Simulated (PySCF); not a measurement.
## Electronic structure of C₄H₁₁ClOSi₂ (SMILES O=C(CC[SiH3])[SiH2]CCl) in real space

```xyz
19

O     0.0788    0.4345    1.0553
C    -0.2108   -0.2335    0.0847
C     0.8452   -0.6882   -0.8750
C     2.1089    0.1500   -0.7578
Si    2.6246    0.4806    1.0560
Si   -2.0504   -0.7598   -0.1553
C    -3.0785    0.7208    0.4675
Cl   -4.8168    0.3210    0.3502
H     1.0532   -1.7289   -0.6022
H     0.4369   -0.6998   -1.8890
H     2.9146   -0.3501   -1.2930
H     1.9434    1.1037   -1.2602
H     2.2079    1.7889    1.5425
H     4.1007    0.5048    1.0089
H     2.2727   -0.6539    1.9094
H    -2.3082   -1.9320    0.6792
H    -2.3260   -1.0281   -1.5669
H    -2.9292    1.6254   -0.1195
H    -2.8769    0.9538    1.5114
```

Geometry: GFN2-xTB.

Method: PBE0/pcSseg-1, SCF density, gas phase, non-relativistic in PySCF.

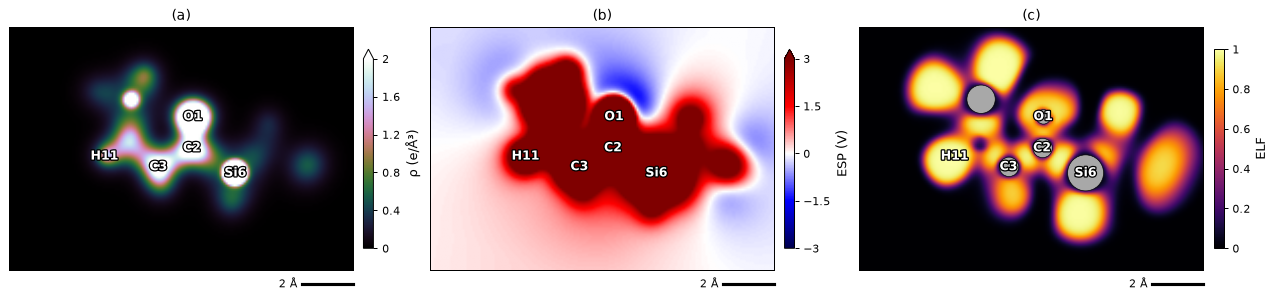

Figure 1. (a) total electron density; (b) molecular electrostatic potential; (c) ELF on the plane of atoms C3, C2 and Si6. Grey discs cover the atomic cores in the ELF map.

> Describe what can be read from this map.

- Atoms in the plane: O, C, Si and H.
- C–O (1.21 Å): the density is about 3.3 e/Å³ at the midpoint; the ELF peaks at about 0.85 between the atoms (a short, multiple covalent bond).
- C–C (1.50 Å): ρ is about 1.8 e/Å³ halfway; the ELF peaks at about 0.95 between the atoms, as expected for a shared electron pair.
- C–Si (1.93 Å): the density is about 0.91 e/Å³ at the midpoint; the ELF peaks at about 1 between the atoms; a shared electron pair.
- The ELF also peaks beside Cl8 and O1, away from the bonds: lone-pair regions.
- In this plane, outside the dense part of the molecule, the potential is most negative (−1.4 V) near O1.

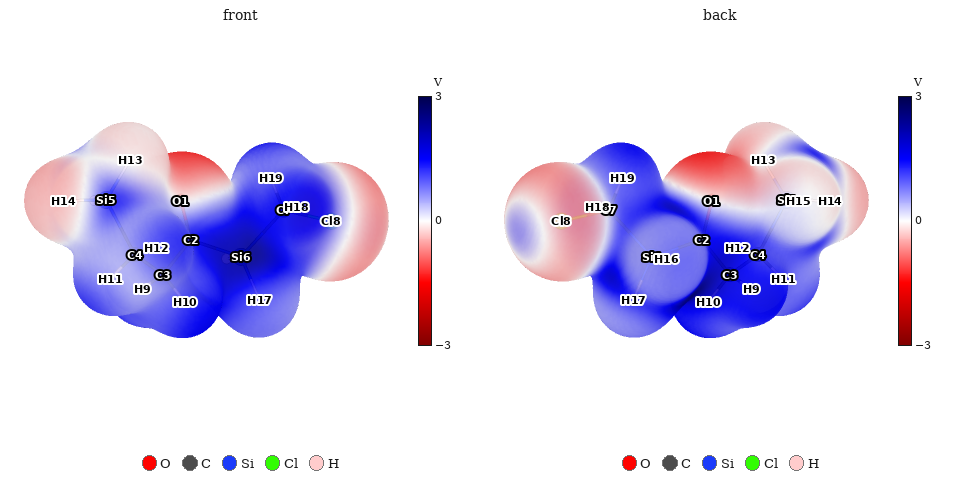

Figure 2. The electrostatic potential painted on the density surface at 0.004 e/bohr³, seen from the front and from behind; red is negative and blue positive.

> Which sites attract a positive test charge, and which a negative one?

A positive charge is drawn to the negative regions and a negative charge to the positive ones. The most negative region (about −1.2 V) lies over O1, the most positive (about +2.5 V) over Si6. Cl8 shows a σ-hole: about +0.6 V at the tip opposite its bond, against about −0.5 V on its flanks. O1 is a likely acceptor of a hydrogen bond.

> How polar is the molecule by this calculation?

Its dipole moment is 2.50 D.

The PBE0/pcSseg-1 NMR shielding run behind this (19 atoms in its input) took 87 s on one thread of Arm Neoverse N1, with a peak memory of 0.96 GiB. The host was shared with other jobs.
